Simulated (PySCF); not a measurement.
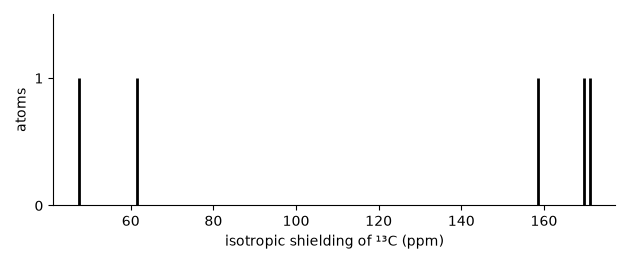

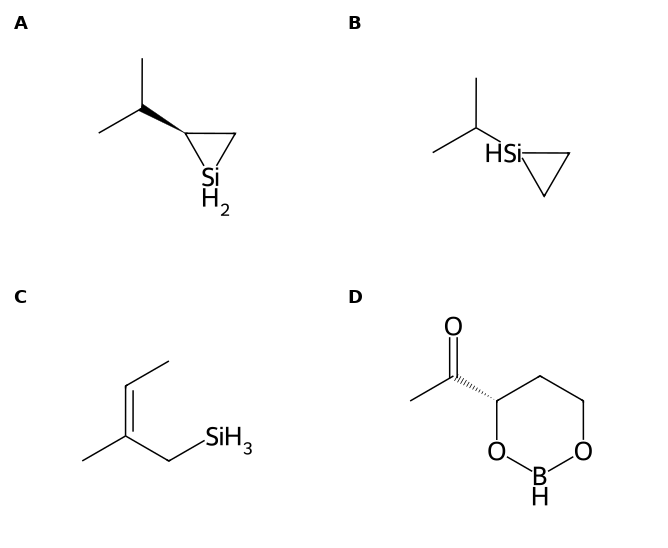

The sticks are computed shieldings of one of the molecules, for one fixed geometry (GFN2-xTB) with near-equal lines merged to their mean. Low shielding means a high chemical shift. Method: GIAO PBE0/pcSseg-1 NMR shielding, non-relativistic, gas phase (PySCF 2.14.0).

### Match the spectrum to a structure.

C, `C/C=C(/C)C[SiH3]`. Its 5 C atoms give lines at 47.4, 61.5, 158.5, 169.6, 171.1 ppm.

The geometry is semi-empirical. Around Si such bond lengths and angles can be off by a tenth of an ångström or more and by several degrees, and values that hang on the shape move with them.

Run times: 4 timed runs behind this (PBE0/pcSseg-1 NMR shielding; inputs of 18 atoms) needed 42 to 61 s of wall time each, on one thread of Arm Neoverse N1. The hosts were shared, so the times are rough.
